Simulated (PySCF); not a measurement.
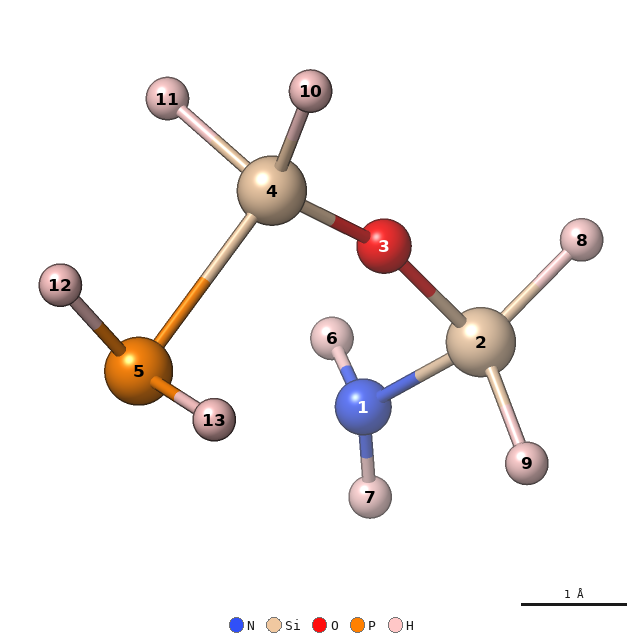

Orthographic view. Distant atoms are faded towards the background colour. Geometry: a frame of a GFN2-xTB molecular-dynamics simulation, not a minimum.

Write a Z-matrix (Å, degrees) in the order of the atom numbers, with these reference atoms: 2 to 1; 3 to 2, 1; 4 to 3, 1, 2; 5 to 4, 3, 1; 6 to 1, 2, 3; 7 to 1, 6, 2; 8 to 2, 3, 1; 9 to 2, 8, 3; 10 to 4, 3, 8; 11 to 4, 10, 3; 12 to 5, 4, 10; 13 to 5, 12, 4.

```
N  
Si   1   1.716
O    2   1.624   1   102.8
Si   3   1.578   1   132.0   2  -161.8
P    4   2.264   3   109.2   1    48.7
H    1   1.046   2   116.1   3    77.7
H    1   1.023   6    99.3   2  -140.7
H    2   1.417   3    98.0   1   126.2
H    2   1.434   8   118.1   3  -117.6
H    4   1.392   3   119.3   8   -26.9
H    4   1.496  10    94.6   3  -117.4
H    5   1.398   4    92.3  10    39.0
H    5   1.417  12    89.3   4   102.1
```

The PBE0/pcSseg-1 NMR shielding run behind this (13 atoms in its input) took 30 s (wall time) on one thread (processor not recorded).
